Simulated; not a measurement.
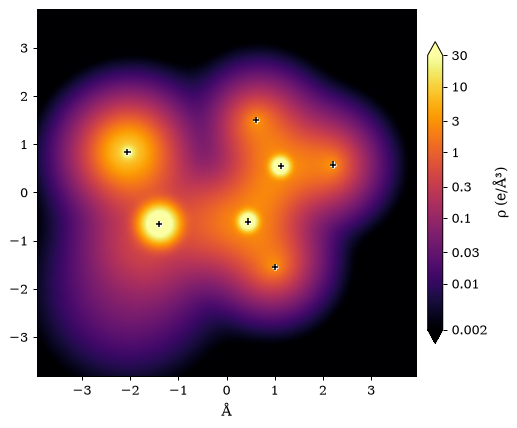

The electron density on a plane through atoms (crosses mark nuclei in the plane).

Level of theory: RKS PBE0-D4/def2-TZVPP.

Candidates:
A. H$_{3}$O$_{4}$Ta (SMILES [O]=[Ta]([OH])([OH])[OH])
B. ClH$_{3}$N$_{2}$OW (SMILES [NH]=[W](=[NH])([OH])[Cl])
C. C$_{2}$H$_{5}$IOSi (SMILES C=C[SiH](O)I)

Which system is this?

Answer. Candidate C: C$_{2}$H$_{5}$IOSi on the plane of atoms C1, C2 and Si3, which holds C, Si, O and H. C–C (1.33 Å): ρ is about 2.4 e/Å³ halfway. Si–O (1.64 Å): ρ at the midpoint is about 1.2 e/Å³.

Timing: 3 timed runs behind this (PBE0-D4/def2-TZVPP single point; inputs of 8 to 10 atoms) took 1.9 to 3 s of wall time each, on 4 threads of Arm Neoverse V2. The hosts were shared, and the program was a development build.
